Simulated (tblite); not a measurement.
# Run report: C6H11FSi, geometry relaxation

- system: C6H11FSi
- method: GFN2-xTB geometry optimisation, gas phase (tblite 0.8.0)

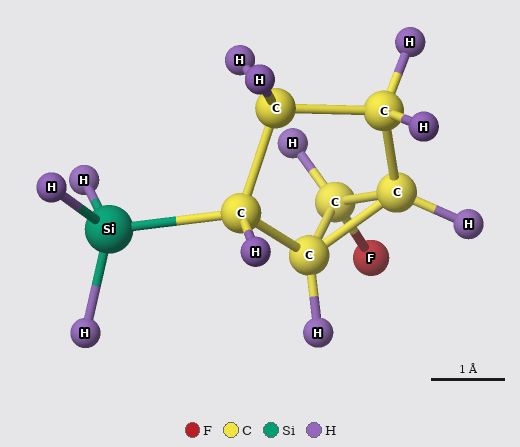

Figure 1. The input geometry (ball-and-stick view, seen at a tilt). Bond lengths as drawn: C–C 1.49 to 1.54 Å, C–F 1.37 Å, C–H 1.07 to 1.11 Å, C–Si 1.88 Å and H–Si 1.48 Å.

## The input
```
{"job": {"xc": "GFN2-xTB", "basis": "xTB", "kind": "relax"}, "charge": 0, "multiplicity": 1}
F     -1.461800     2.765800    -0.164600
C     -1.072800     1.463200    -0.356500
C     -1.447100     0.469500     0.717600
C     -1.504300    -0.995200     0.443400
C     -0.177300    -1.325300    -0.243500
C      0.823200    -0.283000     0.299600
Si     2.331700     0.047900    -0.772700
C     -0.028300     0.933100     0.613600
H     -1.066500     1.188800    -1.390500
H     -2.079600     0.807100     1.537500
H     -2.366600    -1.284400    -0.165100
H     -1.569200    -1.546100     1.404800
H      0.140700    -2.353200    -0.059500
H     -0.303200    -1.209600    -1.337700
H      1.195700    -0.650800     1.266900
H      3.087400    -1.214500    -0.960300
H      1.905900     0.565100    -2.092000
H      3.219700     1.035100    -0.119100
H      0.362700     1.595800     1.370700
```

The first line tells a small driver script what to run in tblite; the rest is the geometry in Å.

Machine: 1 CPU thread, shared host.

Run as:
```bash
OMP_NUM_THREADS=1 python <driver script> task.json out
```

## The program's output
```
step      E/eV     max force
  0    -677.57529    1.301
  1    -677.62963    0.420
  2    -677.64899    0.418
  3    -677.66783    0.292
  4    -677.67486    0.275
  5    -677.68184    0.237
  6    -677.68649    0.233
  7    -677.69121    0.187
  8    -677.69486    0.140
  9    -677.69767    0.109
 10    -677.69972    0.115
 11    -677.70135    0.126
 12    -677.70289    0.121
 13    -677.70453    0.100
 14    -677.70625    0.110
 15    -677.70786    0.089
 16    -677.70909    0.072
 17    -677.70992    0.061
 18    -677.71052    0.052
 19    -677.71104    0.044
 20    -677.71149    0.055
 21    -677.71189    0.041
 22    -677.71222    0.048
 23    -677.71249    0.041
 24    -677.71269    0.034
 25    -677.71269    0.034
 26    -677.71279    0.025
 27    -677.71298    0.025
 28    -677.71305    0.027
 29    -677.71330    0.040
 30    -677.71348    0.034
 31    -677.71369    0.031
 32    -677.71387    0.031
 33    -677.71408    0.031
 34    -677.71428    0.031
 35    -677.71447    0.034
 36    -677.71467    0.035
 37    -677.71487    0.033
 38    -677.71503    0.038
 39    -677.71517    0.032
 40    -677.71530    0.028
 41    -677.71543    0.025
 42    -677.71557    0.026
 43    -677.71570    0.026
 44    -677.71583    0.026
 45    -677.71597    0.028
 46    -677.71611    0.025
 47    -677.71620    0.023
 48    -677.71627    0.019
 49    -677.71633    0.019
 50    -677.71641    0.020
 51    -677.71648    0.020
 52    -677.71653    0.015
 53    -677.71656    0.013
 54    -677.71659    0.010
 55    -677.71661    0.010
 56    -677.71663    0.008
 57    -677.71664    0.008
 58    -677.71665    0.008
 59    -677.71666    0.012
 60    -677.71668    0.014
 61    -677.71670    0.011
 62    -677.71671    0.010
 63    -677.71673    0.010
 64    -677.71674    0.008
 65    -677.71675    0.008
 66    -677.71676    0.010
 67    -677.71677    0.009
 68    -677.71678    0.008
 69    -677.71679    0.007
 70    -677.71680    0.006
 71    -677.71680    0.008
 72    -677.71681    0.008
 73    -677.71682    0.007
 74    -677.71683    0.005
 75    -677.71683    0.004
 76    -677.71683    0.005
 77    -677.71684    0.007
 78    -677.71684    0.005
 79    -677.71685    0.003
```

## Trajectory as extended XYZ (Å, eV, eV/Å), 12 frames, from step=0 to step=79
```
19
Properties=species:S:1:pos:R:3:forces:R:3 step=0 energy=-677.57529
F    -1.4618    2.7658   -0.1646    0.0550  -0.3940  -0.1480
C    -1.0728    1.4632   -0.3565    0.5610  -0.5710   1.0260
C    -1.4471    0.4695    0.7176   -0.5520   0.7830   0.6360
C    -1.5043   -0.9952    0.4434   -0.2210  -0.8570   0.0250
C    -0.1773   -1.3253   -0.2435    0.0620   0.2170  -0.5920
C     0.8232   -0.2830    0.2996   -0.2060  -0.2270   0.0440
Si    2.3317    0.0479   -0.7727    0.6480   0.1300  -0.6000
C    -0.0283    0.9331    0.6136   -0.1530   0.0310   0.1170
H    -1.0665    1.1888   -1.3905   -0.0230   0.0510  -0.3750
H    -2.0796    0.8071    1.5375    0.0510   0.1550  -0.2540
H    -2.3666   -1.2844   -0.1651    0.0760  -0.0160   0.0450
H    -1.5692   -1.5461    1.4048   -0.0380   0.3290  -0.3910
H     0.1407   -2.3532   -0.0595    0.0330   0.1420   0.0080
H    -0.3032   -1.2096   -1.3377    0.1490  -0.0290   0.4280
H     1.1957   -0.6508    1.2669   -0.1310   0.0430  -0.0040
H     3.0874   -1.2145   -0.9603   -0.1920   0.2520   0.0440
H     1.9059    0.5651   -2.0920    0.0600  -0.1030   0.2490
H     3.2197    1.0351   -0.1191   -0.2250  -0.1900  -0.0930
H     0.3627    1.5958    1.3707    0.0450   0.2530  -0.1660
19
Properties=species:S:1:pos:R:3:forces:R:3 step=7 energy=-677.69121
F    -1.4402    2.7118   -0.1742   -0.0010   0.0720  -0.0070
C    -1.0449    1.4096   -0.3243    0.0350   0.0540   0.0100
C    -1.4639    0.4724    0.7638   -0.0510   0.0190  -0.0220
C    -1.5173   -1.0032    0.4385    0.0370  -0.0800   0.0280
C    -0.1781   -1.3045   -0.2582   -0.0370  -0.0110  -0.0110
C     0.8237   -0.2823    0.3041   -0.0690  -0.0460   0.0450
Si    2.3395    0.0545   -0.7953    0.0900   0.0350  -0.0970
C    -0.0285    0.9180    0.6580   -0.0160   0.0840  -0.0360
H    -1.0523    1.1690   -1.3783    0.0530  -0.1790   0.0160
H    -2.1181    0.8563    1.5346   -0.0050  -0.0250  -0.0470
H    -2.3725   -1.2930   -0.1765    0.0520   0.0990   0.0270
H    -1.5803   -1.5449    1.3852   -0.0200  -0.0780  -0.0340
H     0.1513   -2.3263   -0.0646   -0.0140   0.0390  -0.0300
H    -0.2842   -1.1967   -1.3409    0.0010   0.0610   0.0810
H     1.1868   -0.6650    1.2637    0.0590  -0.0790   0.0560
H     3.0770   -1.2063   -0.9648   -0.0800   0.0850  -0.0080
H     1.9058    0.5656   -2.1000    0.0110  -0.0310   0.0680
H     3.2040    1.0292   -0.1219   -0.0580  -0.0280  -0.0340
H     0.3825    1.6450    1.3437    0.0130   0.0100  -0.0030
19
Properties=species:S:1:pos:R:3:forces:R:3 step=14 energy=-677.70625
F    -1.4273    2.7022   -0.2065    0.0280  -0.0220  -0.0580
C    -1.0294    1.3969   -0.3207   -0.0180  -0.0440   0.0120
C    -1.4610    0.4745    0.7758    0.0140  -0.0050   0.0500
C    -1.5150   -1.0009    0.4458   -0.0060  -0.0540  -0.0030
C    -0.1763   -1.2948   -0.2501   -0.0490  -0.0140  -0.0550
C     0.8286   -0.2834    0.3206   -0.0900  -0.0280   0.0570
Si    2.3279    0.0643   -0.7977    0.0160   0.0070  -0.0180
C    -0.0233    0.9181    0.6764   -0.0140   0.0620  -0.0160
H    -1.0253    1.1027   -1.3601    0.0250  -0.0060  -0.0530
H    -2.1388    0.8612    1.5232    0.0440  -0.0050   0.0220
H    -2.3688   -1.2594   -0.1821    0.0160   0.0040  -0.0190
H    -1.5922   -1.5756    1.3719   -0.0180   0.0500   0.0130
H     0.1513   -2.3206   -0.0819   -0.0110   0.0210  -0.0110
H    -0.2860   -1.1583   -1.3261    0.0080   0.0040  -0.0350
H     1.1979   -0.6867    1.2696    0.0480   0.0110   0.0640
H     3.0525   -1.1928   -0.9775    0.0190  -0.0460  -0.0160
H     1.8969    0.5648   -2.1002   -0.0500   0.0280  -0.0220
H     3.1876    1.0355   -0.1290    0.0290   0.0580   0.0180
H     0.3909    1.6614    1.3409    0.0110  -0.0200   0.0680
19
Properties=species:S:1:pos:R:3:forces:R:3 step=21 energy=-677.71189
F    -1.4157    2.6909   -0.2483    0.0100  -0.0010  -0.0030
C    -1.0207    1.3832   -0.3235    0.0210   0.0060   0.0170
C    -1.4588    0.4741    0.7820    0.0220   0.0090   0.0180
C    -1.5178   -1.0003    0.4472    0.0050   0.0020  -0.0160
C    -0.1788   -1.2896   -0.2505    0.0060  -0.0140   0.0050
C     0.8307   -0.2871    0.3336   -0.0380   0.0030   0.0040
Si    2.3244    0.0701   -0.7972   -0.0360  -0.0020   0.0200
C    -0.0206    0.9166    0.6870    0.0010   0.0080  -0.0130
H    -1.0027    1.0691   -1.3591    0.0150  -0.0030   0.0190
H    -2.1306    0.8609    1.5344    0.0120   0.0160  -0.0190
H    -2.3679   -1.2455   -0.1904   -0.0010  -0.0270   0.0070
H    -1.6049   -1.5751    1.3726    0.0050   0.0200  -0.0300
H     0.1449   -2.3176   -0.0973    0.0050  -0.0190   0.0140
H    -0.2852   -1.1398   -1.3266    0.0090   0.0030   0.0260
H     1.2063   -0.6874    1.2843   -0.0170  -0.0110  -0.0290
H     3.0427   -1.1911   -0.9891    0.0180   0.0020  -0.0090
H     1.8717    0.5732   -2.0936   -0.0280   0.0150   0.0060
H     3.1820    1.0512   -0.1349    0.0110   0.0080  -0.0060
H     0.3911    1.6535    1.3622   -0.0200  -0.0130  -0.0120
19
Properties=species:S:1:pos:R:3:forces:R:3 step=28 energy=-677.71305
F    -1.4102    2.6906   -0.2554    0.0080  -0.0010   0.0020
C    -1.0166    1.3825   -0.3235    0.0230   0.0040   0.0020
C    -1.4581    0.4748    0.7815    0.0080   0.0090  -0.0010
C    -1.5188   -0.9997    0.4453    0.0010   0.0060   0.0010
C    -0.1796   -1.2914   -0.2497    0.0190   0.0080   0.0070
C     0.8291   -0.2894    0.3356    0.0020   0.0110   0.0090
Si    2.3208    0.0715   -0.7963   -0.0230   0.0020   0.0140
C    -0.0195    0.9159    0.6890   -0.0020  -0.0120   0.0000
H    -0.9939    1.0621   -1.3565    0.0060   0.0100  -0.0020
H    -2.1273    0.8658    1.5334   -0.0080   0.0010  -0.0140
H    -2.3682   -1.2486   -0.1917   -0.0060  -0.0040   0.0000
H    -1.6063   -1.5727    1.3706    0.0010  -0.0020   0.0020
H     0.1442   -2.3198   -0.0958   -0.0070  -0.0050   0.0070
H    -0.2825   -1.1384   -1.3251   -0.0010  -0.0170   0.0060
H     1.2041   -0.6917    1.2849   -0.0070  -0.0080  -0.0090
H     3.0436   -1.1865   -0.9933    0.0110   0.0040  -0.0110
H     1.8585    0.5784   -2.0880   -0.0210   0.0100   0.0020
H     3.1813    1.0538   -0.1389    0.0030   0.0040  -0.0020
H     0.3896    1.6521    1.3665   -0.0080  -0.0180  -0.0140
19
Properties=species:S:1:pos:R:3:forces:R:3 step=35 energy=-677.71447
F    -1.3938    2.6935   -0.2512    0.0050   0.0020  -0.0080
C    -1.0052    1.3840   -0.3271   -0.0090  -0.0010  -0.0040
C    -1.4585    0.4764    0.7737    0.0030  -0.0020   0.0060
C    -1.5186   -0.9991    0.4451   -0.0150  -0.0070  -0.0050
C    -0.1792   -1.2970   -0.2447    0.0070  -0.0180  -0.0090
C     0.8293   -0.2957    0.3403   -0.0030   0.0000   0.0040
Si    2.3138    0.0767   -0.7958   -0.0080   0.0000   0.0060
C    -0.0180    0.9107    0.6909    0.0060   0.0080   0.0080
H    -0.9802    1.0725   -1.3627    0.0150  -0.0100   0.0000
H    -2.1370    0.8705    1.5158    0.0120   0.0050   0.0030
H    -2.3680   -1.2516   -0.1893   -0.0210  -0.0120  -0.0230
H    -1.6048   -1.5696    1.3719   -0.0140   0.0140   0.0220
H     0.1401   -2.3247   -0.0817    0.0080  -0.0310   0.0120
H    -0.2797   -1.1566   -1.3213    0.0050   0.0200  -0.0180
H     1.2014   -0.7029    1.2880    0.0130   0.0160   0.0030
H     3.0497   -1.1707   -1.0076   -0.0010  -0.0130  -0.0160
H     1.8282    0.5899   -2.0762   -0.0070   0.0090  -0.0070
H     3.1801    1.0567   -0.1432   -0.0050   0.0170   0.0070
H     0.3907    1.6462    1.3676    0.0070   0.0020   0.0190
19
Properties=species:S:1:pos:R:3:forces:R:3 step=43 energy=-677.71570
F    -1.3768    2.6952   -0.2566    0.0070   0.0000  -0.0010
C    -0.9912    1.3846   -0.3296   -0.0210  -0.0080  -0.0140
C    -1.4588    0.4764    0.7645    0.0020   0.0090   0.0100
C    -1.5231   -1.0005    0.4418    0.0000   0.0100   0.0130
C    -0.1790   -1.3069   -0.2371    0.0010   0.0060  -0.0030
C     0.8299   -0.3031    0.3454    0.0060  -0.0010   0.0110
Si    2.3063    0.0823   -0.7974   -0.0100   0.0030  -0.0030
C    -0.0159    0.9042    0.6958    0.0060   0.0140  -0.0020
H    -0.9559    1.0743   -1.3647    0.0120  -0.0150  -0.0180
H    -2.1373    0.8763    1.5031   -0.0080  -0.0010   0.0040
H    -2.3709   -1.2586   -0.1941    0.0130   0.0110  -0.0090
H    -1.6166   -1.5575    1.3762   -0.0060  -0.0210   0.0020
H     0.1365   -2.3357   -0.0679   -0.0010   0.0040   0.0080
H    -0.2721   -1.1676   -1.3147   -0.0050  -0.0050  -0.0150
H     1.2073   -0.7037    1.2930    0.0120  -0.0150   0.0110
H     3.0483   -1.1581   -1.0323   -0.0080   0.0030  -0.0050
H     1.7994    0.6054   -2.0660    0.0060   0.0050  -0.0110
H     3.1683    1.0671   -0.1448   -0.0080  -0.0030   0.0010
H     0.3917    1.6351    1.3782    0.0030   0.0030   0.0200
19
Properties=species:S:1:pos:R:3:forces:R:3 step=50 energy=-677.71641
F    -1.3654    2.6930   -0.2669    0.0020   0.0010   0.0010
C    -0.9820    1.3815   -0.3316   -0.0160  -0.0040   0.0060
C    -1.4578    0.4775    0.7636   -0.0060   0.0000  -0.0050
C    -1.5241   -0.9998    0.4424   -0.0090   0.0120  -0.0010
C    -0.1779   -1.3095   -0.2308   -0.0100  -0.0030   0.0040
C     0.8310   -0.3056    0.3517    0.0080  -0.0130  -0.0130
Si    2.2972    0.0873   -0.8011    0.0150   0.0060  -0.0120
C    -0.0141    0.9023    0.7018    0.0050  -0.0060   0.0080
H    -0.9377    1.0674   -1.3662    0.0040  -0.0100   0.0160
H    -2.1397    0.8804    1.4981    0.0000  -0.0020  -0.0090
H    -2.3666   -1.2538   -0.2019   -0.0050   0.0040   0.0020
H    -1.6269   -1.5588    1.3752    0.0000  -0.0010  -0.0120
H     0.1337   -2.3386   -0.0563    0.0090   0.0050   0.0020
H    -0.2694   -1.1747   -1.3097    0.0070  -0.0060   0.0050
H     1.2147   -0.7084    1.2962   -0.0020   0.0020   0.0000
H     3.0404   -1.1499   -1.0501   -0.0100   0.0090   0.0030
H     1.7881    0.6170   -2.0671    0.0010  -0.0020   0.0080
H     3.1562    1.0723   -0.1447    0.0020  -0.0050  -0.0040
H     0.3905    1.6296    1.3899    0.0050   0.0130   0.0000
19
Properties=species:S:1:pos:R:3:forces:R:3 step=57 energy=-677.71664
F    -1.3606    2.6920   -0.2700   -0.0020  -0.0020  -0.0030
C    -0.9791    1.3799   -0.3301    0.0010  -0.0010  -0.0010
C    -1.4578    0.4778    0.7644   -0.0030  -0.0010  -0.0030
C    -1.5260   -0.9987    0.4409    0.0010   0.0000   0.0000
C    -0.1779   -1.3109   -0.2282   -0.0010  -0.0010   0.0000
C     0.8317   -0.3064    0.3528   -0.0010  -0.0010  -0.0010
Si    2.2948    0.0907   -0.8032    0.0020   0.0000   0.0000
C    -0.0133    0.9012    0.7055   -0.0020  -0.0020   0.0050
H    -0.9300    1.0604   -1.3624   -0.0060   0.0050  -0.0030
H    -2.1428    0.8822    1.4949    0.0030  -0.0040   0.0040
H    -2.3681   -1.2495   -0.2054    0.0050   0.0040  -0.0020
H    -1.6321   -1.5599    1.3718   -0.0040   0.0000  -0.0010
H     0.1348   -2.3389   -0.0495   -0.0020   0.0000   0.0040
H    -0.2661   -1.1806   -1.3077    0.0030  -0.0030  -0.0010
H     1.2177   -0.7099    1.2961    0.0000   0.0040   0.0000
H     3.0359   -1.1461   -1.0569   -0.0010   0.0000   0.0000
H     1.7828    0.6223   -2.0668   -0.0010   0.0020   0.0040
H     3.1549    1.0737   -0.1459    0.0050  -0.0020  -0.0030
H     0.3913    1.6299    1.3923    0.0020   0.0010   0.0020
19
Properties=species:S:1:pos:R:3:forces:R:3 step=64 energy=-677.71674
F    -1.3605    2.6917   -0.2728   -0.0020   0.0020   0.0070
C    -0.9791    1.3795   -0.3297    0.0050   0.0030   0.0000
C    -1.4575    0.4779    0.7651   -0.0010  -0.0010  -0.0010
C    -1.5267   -0.9979    0.4394    0.0040  -0.0050  -0.0030
C    -0.1772   -1.3120   -0.2264    0.0030  -0.0010   0.0010
C     0.8323   -0.3061    0.3533   -0.0030   0.0020   0.0030
Si    2.2945    0.0922   -0.8036   -0.0030  -0.0030   0.0010
C    -0.0131    0.9012    0.7065   -0.0030   0.0000  -0.0040
H    -0.9307    1.0592   -1.3618   -0.0010  -0.0030   0.0000
H    -2.1424    0.8800    1.4968    0.0010   0.0060   0.0030
H    -2.3671   -1.2453   -0.2104    0.0030   0.0010  -0.0030
H    -1.6380   -1.5607    1.3687    0.0000   0.0000  -0.0020
H     0.1342   -2.3396   -0.0432    0.0020   0.0010   0.0020
H    -0.2626   -1.1861   -1.3067    0.0000   0.0010   0.0030
H     1.2199   -0.7083    1.2963   -0.0010   0.0000   0.0020
H     3.0330   -1.1454   -1.0595    0.0010  -0.0040  -0.0040
H     1.7791    0.6271   -2.0640   -0.0010   0.0020  -0.0040
H     3.1598    1.0726   -0.1493    0.0010  -0.0010   0.0020
H     0.3922    1.6292    1.3940   -0.0050  -0.0010  -0.0060
19
Properties=species:S:1:pos:R:3:forces:R:3 step=71 energy=-677.71680
F    -1.3610    2.6919   -0.2709    0.0000  -0.0010  -0.0020
C    -0.9797    1.3798   -0.3295    0.0030   0.0000   0.0020
C    -1.4578    0.4778    0.7650    0.0050  -0.0030   0.0050
C    -1.5269   -0.9976    0.4379    0.0010  -0.0040  -0.0020
C    -0.1757   -1.3131   -0.2242    0.0010   0.0020   0.0010
C     0.8329   -0.3057    0.3544   -0.0010   0.0030   0.0010
Si    2.2940    0.0920   -0.8046   -0.0020  -0.0010   0.0020
C    -0.0134    0.9011    0.7061    0.0020   0.0030  -0.0040
H    -0.9323    1.0585   -1.3615   -0.0010   0.0060  -0.0010
H    -2.1406    0.8806    1.4982   -0.0050  -0.0010  -0.0010
H    -2.3645   -1.2430   -0.2160   -0.0030  -0.0020   0.0000
H    -1.6423   -1.5616    1.3658   -0.0020   0.0010   0.0010
H     0.1356   -2.3401   -0.0375    0.0000   0.0020  -0.0010
H    -0.2597   -1.1896   -1.3049    0.0030  -0.0020   0.0020
H     1.2206   -0.7064    1.2981    0.0010   0.0020  -0.0010
H     3.0307   -1.1463   -1.0634   -0.0030  -0.0010  -0.0040
H     1.7769    0.6310   -2.0628    0.0010  -0.0020   0.0000
H     3.1627    1.0700   -0.1509   -0.0010  -0.0020   0.0030
H     0.3908    1.6300    1.3933    0.0000   0.0010  -0.0010
19
Properties=species:S:1:pos:R:3:forces:R:3 step=79 energy=-677.71685
F    -1.3616    2.6924   -0.2696    0.0000  -0.0010   0.0000
C    -0.9802    1.3803   -0.3293   -0.0010  -0.0010   0.0000
C    -1.4577    0.4775    0.7652    0.0000   0.0000  -0.0010
C    -1.5267   -0.9979    0.4369    0.0000   0.0020   0.0000
C    -0.1742   -1.3136   -0.2223    0.0010   0.0010   0.0000
C     0.8333   -0.3048    0.3553    0.0010   0.0020   0.0000
Si    2.2936    0.0915   -0.8050    0.0000   0.0000  -0.0010
C    -0.0135    0.9018    0.7059    0.0000   0.0010   0.0010
H    -0.9337    1.0606   -1.3617    0.0010  -0.0010   0.0000
H    -2.1418    0.8794    1.4979    0.0010  -0.0010  -0.0020
H    -2.3631   -1.2419   -0.2191    0.0000  -0.0020   0.0000
H    -1.6453   -1.5625    1.3641    0.0020   0.0010   0.0000
H     0.1377   -2.3399   -0.0334    0.0000  -0.0010   0.0000
H    -0.2560   -1.1922   -1.3033   -0.0020   0.0000  -0.0010
H     1.2220   -0.7040    1.2993   -0.0010   0.0010   0.0000
H     3.0269   -1.1479   -1.0691   -0.0020   0.0000   0.0000
H     1.7759    0.6324   -2.0622    0.0010   0.0010   0.0010
H     3.1642    1.0667   -0.1497    0.0000  -0.0030   0.0000
H     0.3904    1.6314    1.3924    0.0000   0.0000   0.0020
```

## Results in brief

```json
{"quantity": "outcome", "value": "converged"}
{"quantity": "total energy", "value": "−677.7168 eV"}
{"quantity": "wall time", "value": "0.63 s"}
{"quantity": "peak memory", "value": "0.2 GiB"}
```

Hardware used: one thread of Intel Xeon at 2.6 GHz. The machine was shared with other jobs.
